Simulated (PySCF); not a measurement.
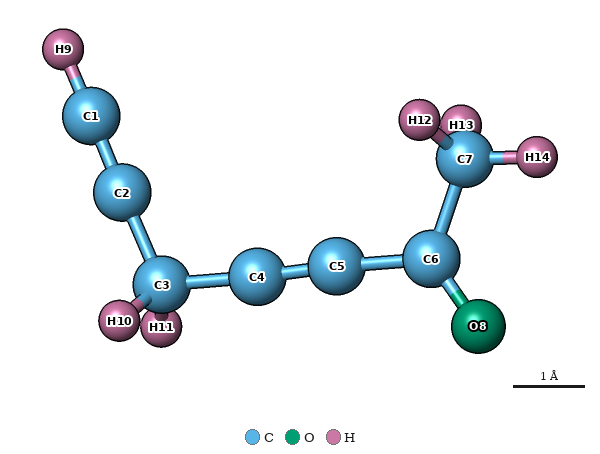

The structure (ball-and-stick view, seen at a tilt; atoms are numbered from 1 in the order of the input).

Excited-state calculation of C$_{7}$H$_{6}$O

- system: C$_{7}$H$_{6}$O
- method: TDDFT BP86/pcSseg-1, vertical, IEF-PCM benzene (non-equilibrium linear response), core orbitals frozen in the response (PySCF 2.14.0)

The geometry comes from this level: GFN2-xTB. It belongs to a series of runs on one base structure; here: solvent benzene; BP86/pcSseg-1; 3 states.

## What the program printed
```
coarse grid: 12408 points
cycle   1  E = -345.1266894356  dE =  1.131e+00  |g| = 9.581e-01  |ddm| = 3.957e+00
cycle   2  E = -344.2455331433  dE =  8.812e-01  |g| = 2.188e+00  |ddm| = 4.098e+00
cycle   3  E = -345.2468342224  dE = -1.001e+00  |g| = 5.349e-01  |ddm| = 3.627e+00
cycle   4  E = -345.3138381802  dE = -6.700e-02  |g| = 1.446e-01  |ddm| = 6.370e-01
cycle   5  E = -345.3096934000  dE =  4.145e-03  |g| = 1.929e-01  |ddm| = 2.302e-01
cycle   6  E = -345.3187983213  dE = -9.105e-03  |g| = 3.032e-02  |ddm| = 1.490e-01
cycle   7  E = -345.3190138424  dE = -2.155e-04  |g| = 8.129e-03  |ddm| = 2.749e-02
cycle   8  E = -345.3190222846  dE = -8.442e-06  |g| = 5.199e-03  |ddm| = 1.001e-02
cycle   9  E = -345.3190288062  dE = -6.522e-06  |g| = 8.053e-04  |ddm| = 3.846e-03
final grid: 121896 points
cycle  10  E = -345.4037084700  dE = -3.252e-05  |g| = 9.455e-03  |ddm| = 5.815e-02
cycle  11  E = -345.4035989682  dE =  1.095e-04  |g| = 2.504e-02  |ddm| = 3.154e-02
cycle  12  E = -345.4037236311  dE = -1.247e-04  |g| = 3.341e-03  |ddm| = 2.553e-02
cycle  13  E = -345.4037260691  dE = -2.438e-06  |g| = 7.919e-04  |ddm| = 3.128e-03
cycle  14  E = -345.4037261668  dE = -9.774e-08  |g| = 4.930e-04  |ddm| = 9.497e-04
cycle  15  E = -345.4037262281  dE = -6.123e-08  |g| = 7.580e-05  |ddm| = 4.468e-04
cycle  16  E = -345.4037262294  dE = -1.301e-09  |g| = 2.918e-05  |ddm| = 1.269e-04
cycle  17  E = -345.4037262295  dE = -1.339e-10  |g| = 1.670e-05  |ddm| = 3.096e-05
```

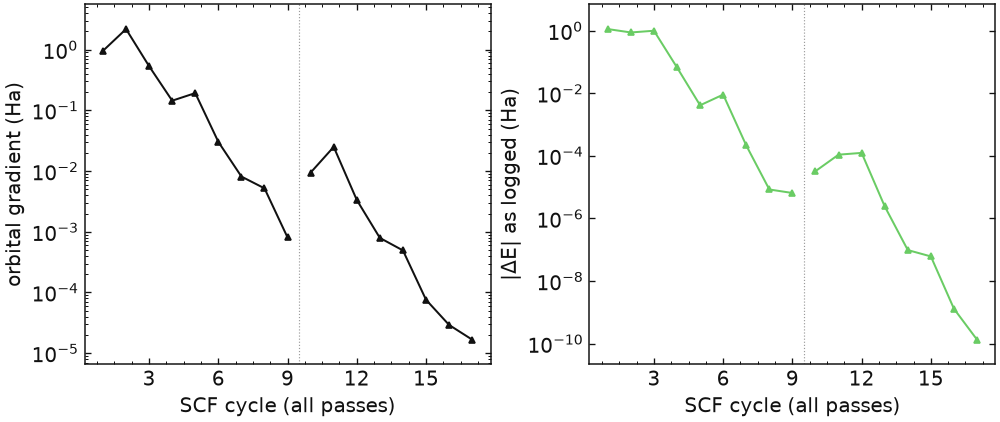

Convergence of the self-consistent field: orbital gradient and size of the energy change against the SCF cycle. The dotted line marks the change from a coarse to the final integration grid. The first 9 cycles use a coarse grid, the final grid takes over at cycle 10, and the field converges after 17 cycles in all.

```
converged SCF energy = -345.4037262295

Static polarisability (au): isotropic 83.990, principal 44.507 81.800 125.663

Singlet excitations
state   eV       nm        f      main configurations
  1   3.7845    327.6   0.00011   H->L 1.00
  2   4.3991    281.8   0.00001   H-1->L 0.99
  3   4.4919    276.0   0.03070   H-2->L 0.86, H-4->L 0.12
```

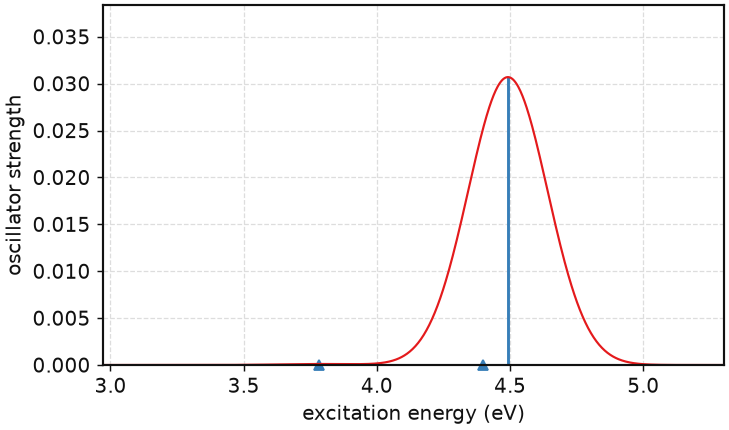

Computed excitations as sticks (degenerate states added up, dark ones marked on the axis), with a Gaussian envelope of 0.35 eV full width at half maximum, scaled to the tallest. Of the 3 states the lowest lies at 3.78 eV (f = 0.000); the strongest line is at 4.49 eV, or 276 nm (f = 0.031).

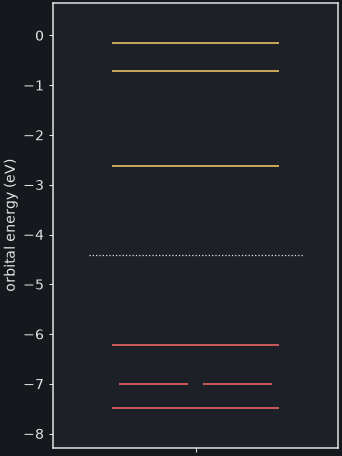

Orbital energies near the frontier; the dotted line parts filled from empty levels, and levels within 0.02 eV of each other stand side by side. Highest filled −6.21 eV, lowest empty −2.63 eV, 3.58 eV apart.

This output came from the following input.

## The input
```
{"job": {"kind": "uv", "xc": "BP86", "basis": "pcSseg-1", "solvent": "benzene", "nstates": 3, "ntriplets": 0, "tda": false}, "charge": 0, "multiplicity": 1}
C      0.951496     3.211051     0.405147
C      1.153672     2.309253    -0.353715
C      1.385676     1.195448    -1.257788
C      0.630762     0.030306    -0.844510
C     -0.016681    -0.907608    -0.456101
C     -0.763319    -2.066248    -0.051318
C     -1.587036    -1.830641     1.190585
O     -0.726316    -3.112638    -0.652333
H      0.783338     4.011137     1.061919
H      1.084762     1.475526    -2.273561
H      2.452872     0.946408    -1.268772
H     -2.286139    -1.015191     1.013670
H     -0.933516    -1.537712     2.010340
H     -2.130250    -2.734455     1.454271
```

The first line tells a small driver script what to run in PySCF; the rest is the geometry in Å.

Launch command:
```bash
OMP_NUM_THREADS=1 python <driver script> task.json out
```

## Results in brief

```csv
quantity,value
outcome,converged
total energy,−345.403726 hartree
HOMO,−6.21 eV
LUMO,−2.63 eV
dipole moment,3.56 D
mean polarisability,83.99 a.u.
lowest excitation,3.78 eV
hardware,"1 CPU thread, shared host"
wall time,11 s
peak memory,0.62 GiB
```

## Notes

Settings chosen away from the usual ones: solvent benzene; BP86/pcSseg-1; 3 states.

Hardware: one thread of Arm Neoverse V2. The machine was shared with other jobs.
